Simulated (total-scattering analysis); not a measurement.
# G(r) of liquid Al₂O₃

The sample is liquid Al₂O₃ at 2500 K, 70 atoms in a periodic box. The method: ab initio molecular dynamics, DFT, PBE, plane waves, PAW, Langevin thermostat, no spin, fixed volume, run in the unnamed code. The density is 2.85 g/cm³, the mean pressure 0.8 GPa. All curves are averages over 1.1 ps. Such a short run of a small cell gives bond lengths well, but not slow rearrangements or the number of rare bonds. It starts from the last frame of a classical run.

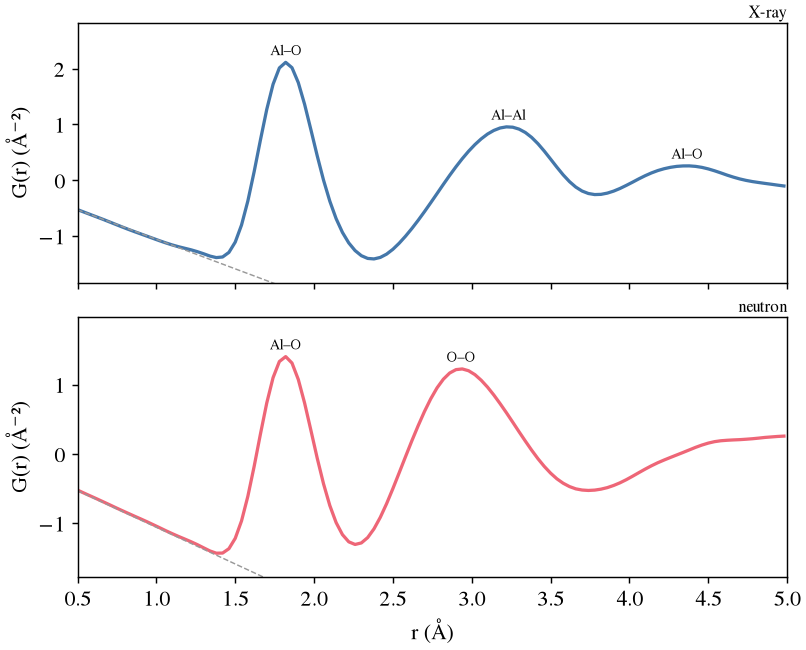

In the X-ray curve the peak at 1.82 Å comes mainly from Al–O pairs, that at 3.23 Å from Al–Al pairs and that at 4.36 Å from Al–O pairs. In the neutron curve the peak at 1.82 Å comes mainly from Al–O pairs and that at 2.93 Å from O–O pairs. X-rays bring out Al–Al (27 % of their weight at Q = 0, 8 % for neutrons), neutrons O–O (51 % against 23 %). The dashed line is −4πρ₀r, with 0.0842 atoms per Å³; G(r) runs along it at small r, where there are no pairs. The curves include the broadening of a measurement up to Q = 20 Å⁻¹ with a Lorch window.

Unless a measurement is named, the values are calculated.

Measured cost: 58 min on 4 threads of Arm Neoverse V2, shared host (unnamed code, dynamics of 954 steps, PBE, Al2O3, 70 atoms, k-mesh 1×1×1, cutoff 420 eV).
